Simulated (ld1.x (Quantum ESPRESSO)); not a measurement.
**Pseudopotential generation for La**

System: lanthanum (La, Z = 57), core [Xe], reference valence 4f0 5d1 6s1.5 6p0 (an ion of charge +0.5), valence charge 3.
Method: ultrasoft potential, LDA (PZ), scalar-relativistic, made with ld1.x (Quantum ESPRESSO) 7.5.

Input file:
```
 &input
   title='La', zed=57., rel=1, dft='PZ', iswitch=3,
   config='[Xe] 4f0 5d1 6s1.5 6p0',
   nld=4, rlderiv=4.30, eminld=-3.0, emaxld=5.0, deld=0.02
 /
 &inputp
   pseudotype=3, tm=.true., lloc=-1, rcloc=2.15,
   nlcc=.false.,
   which_augfun='PSQ', rmatch_augfun_nc=.true.,
   file_pseudopw='La.UPF', file_wfcaegen='ae.wfc', file_wfcncgen='nc.wfc', file_beta='beta', file_chi='chi', file_wfcusgen='us.wfc'
 /
8
6S  1  0   1.50   0.00  3.05  3.80  0.0
6S  1  0   0.00   0.05  3.05  3.80  0.0
6P  2  1   0.00   0.00  3.05  3.95  0.0
6P  2  1   0.00   0.55  3.05  3.95  0.0
5D  3  2   1.00   0.00  3.15  3.70  0.0
5D  3  2   0.00   2.90  3.15  3.70  0.0
4F  4  3   0.00   0.00  1.10  1.50  0.0
4F  4  3   0.00   1.10  1.10  1.50  0.0
 &test
   configts(1)='4f0 5d1 6s1.5 6p0'
 /
```

Launched with:
```bash
ld1.x < La.in > La.out
```

The program's output:
```
     Program LD1 v.7.5
     --------------------------- All-electron run ----------------------------

     La
     scalar relativistic calculation

     atomic number is 57.00
     dft =PZ   lsd =0 sic =0 latt =0  beta=0.20 tr2=1.0E-14
     Exchange-correlation= PZ
                           (   1   1   0   0   0   0   0)
     mesh =1253 r(mesh) = 100.17801 a.u. xmin = -7.00 dx = 0.01250
     1 Ry =  13.60569312 eV, c = 137.03599908

     n l     nl                  e(Ry)          e(Ha)          e(eV)
     1 0     1S 1( 2.00)     -2845.5032     -1422.7516    -38715.0436
     2 0     2S 1( 2.00)      -453.2319      -226.6159     -6166.5339
     2 1     2P 1( 6.00)      -406.4405      -203.2202     -5529.9045
     3 0     3S 1( 2.00)       -97.0717       -48.5359     -1320.7282
     3 1     3P 1( 6.00)       -82.1287       -41.0643     -1117.4179
     4 0     4S 1( 2.00)       -19.7426        -9.8713      -268.6116
     4 1     4P 1( 6.00)       -14.8787        -7.4393      -202.4347
     3 2     3D 1(10.00)       -60.6017       -30.3008      -824.5280
     5 0     5S 1( 2.00)        -3.0781        -1.5391       -41.8800
     5 1     5P 1( 6.00)        -1.8580        -0.9290       -25.2797
     4 2     4D 1(10.00)        -7.8391        -3.9196      -106.6565
     4 3     4F 1( 0.00)        -0.5437        -0.2719        -7.3980
     5 2     5D 1( 1.00)        -0.4294        -0.2147        -5.8425
     6 0     6S 1( 1.50)        -0.4513        -0.2257        -6.1405
     6 1     6P 1( 0.00)        -0.2506        -0.1253        -3.4094

     final scf error:  8.0E-15 reached in  28 iterations

     Etot =  -16973.564855 Ry,   -8486.782428 Ha, -230937.114624 eV

     Ekin =   17950.423788 Ry,    8975.211894 Ha,  244227.957485 eV
     Encl =  -41078.222199 Ry,  -20539.111100 Ha, -558897.685281 eV
     Eh   =    6547.373055 Ry,    3273.686527 Ha,   89081.548545 eV
     Exc  =    -393.139499 Ry,    -196.569749 Ha,   -5348.935374 eV

     normalization and overlap integrals

     s(1S/1S) =  1.000000  <r> =   0.0251  <r2> =    0.0009  r(max) =   0.0161
     s(2S/2S) =  1.000000  <r> =   0.1075  <r2> =    0.0136  r(max) =   0.0914
     s(2P/2P) =  1.000000  <r> =   0.0943  <r2> =    0.0108  r(max) =   0.0729
     s(3S/3S) =  1.000000  <r> =   0.2856  <r2> =    0.0932  r(max) =   0.2610
     s(3P/3P) =  1.000000  <r> =   0.2835  <r2> =    0.0932  r(max) =   0.2546
     s(4S/4S) =  1.000000  <r> =   0.6545  <r2> =    0.4835  r(max) =   0.6108
     s(4P/4P) =  1.000000  <r> =   0.6936  <r2> =    0.5470  r(max) =   0.6341
     s(3D/3D) =  1.000000  <r> =   0.2601  <r2> =    0.0798  r(max) =   0.2111
     s(5S/5S) =  1.000000  <r> =   1.5534  <r2> =    2.7120  r(max) =   1.4112
     s(5P/5P) =  1.000000  <r> =   1.8020  <r2> =    3.6810  r(max) =   1.5792
     s(4D/4D) =  1.000000  <r> =   0.7681  <r2> =    0.6844  r(max) =   0.6750
     s(4F/4F) =  1.000000  <r> =   1.1712  <r2> =    1.8318  r(max) =   0.7460
     s(5D/5D) =  1.000000  <r> =   2.8767  <r2> =    9.8055  r(max) =   2.2132
     s(6S/6S) =  1.000000  <r> =   4.1752  <r2> =   19.5893  r(max) =   3.6490
     s(6P/6P) =  1.000000  <r> =   5.3283  <r2> =   31.9901  r(max) =   4.6272

     ------------------------ End of All-electron run ------------------------

     --------------------- Generating US pseudopotential ---------------------

      Generating local potential from pseudized AE potential:
      Matching radius rcloc =   2.1500

      Local pseudo, rcloc= 2.132 Estimated cut-off energy=     5.40 Ry
      Wfc-us  6S rcutus= 3.788  Estimated cut-off energy=     8.64 Ry
      Wfc-us  6S rcutus= 3.788  Estimated cut-off energy=     3.99 Ry
      Wfc-us  6P rcutus= 3.983  Estimated cut-off energy=     4.51 Ry
      Wfc-us  6P rcutus= 3.983  Estimated cut-off energy=     5.79 Ry
      Wfc-us  5D rcutus= 3.695  Estimated cut-off energy=     8.57 Ry
      Wfc-us  5D rcutus= 3.695  Estimated cut-off energy=    11.20 Ry
      Wfc-us  4F rcutus= 1.502  Estimated cut-off energy=    69.80 Ry
      Wfc-us  4F rcutus= 1.502  Estimated cut-off energy=   103.38 Ry

     Q pseudized with Bessel functions
     Expected ecutrho=     494.6999 due to l1=  3   l2=  3

       Warning: n=1, l=0 expected 0 nodes, found 1
       Setting wfc to zero for this iteration
       (This warning will only be printed once per wavefunction)

       Zero norm: self consistency problem; state:  3 (l=  0, j=0.0)

 %%%%%%%%%%%%%%%%%%%%%%%%%%%%%%%%%%%%%%%%%%%%%%%%%%%%%%%%%%%%%%%%%%%%%%%%%%%%%%
     Error in routine chargeps (1):
     negative rho
 %%%%%%%%%%%%%%%%%%%%%%%%%%%%%%%%%%%%%%%%%%%%%%%%%%%%%%%%%%%%%%%%%%%%%%%%%%%%%%

     stopping ...
```

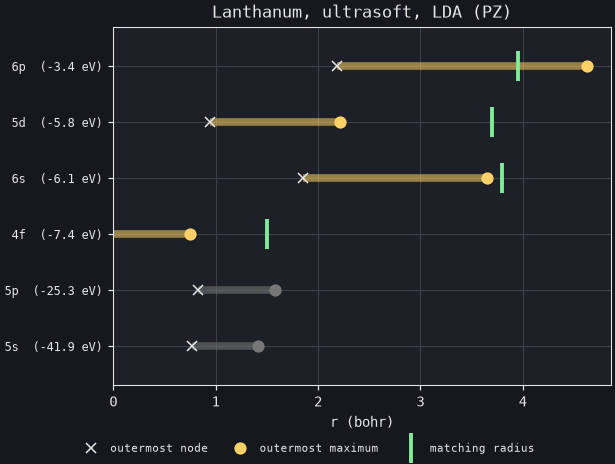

**Figure 1.** Outer shells of the all-electron reference atom: each bar runs from the outermost node (or the nucleus) to the outermost maximum of u(r); the tick is the radius chosen for the pseudo-wave. Shells without a tick have no pseudo-wave of their own. Levels, nodes and maxima are from ld1.x, scalar-relativistic.

- Radii against the shells: 4f: 1.50 bohr, outside the maximum; 6s: 3.80 bohr, outside the maximum; 5d: 3.70 bohr, outside the maximum; 6p: 3.95 bohr, between node and maximum.

Outcome:

| quantity | value |
| --- | --- |
| outcome | ended with an error |
| hardware | 1 CPU thread, shared host |

Diagnosis:

The generator stopped with the message “chargeps: negative rho”. In words: the spherical valence density built from the smooth waves and the augmentation charge turned negative at some radius.

Timing: the calculation behind this lasted 0.14 s of wall time on one thread (processor not recorded).
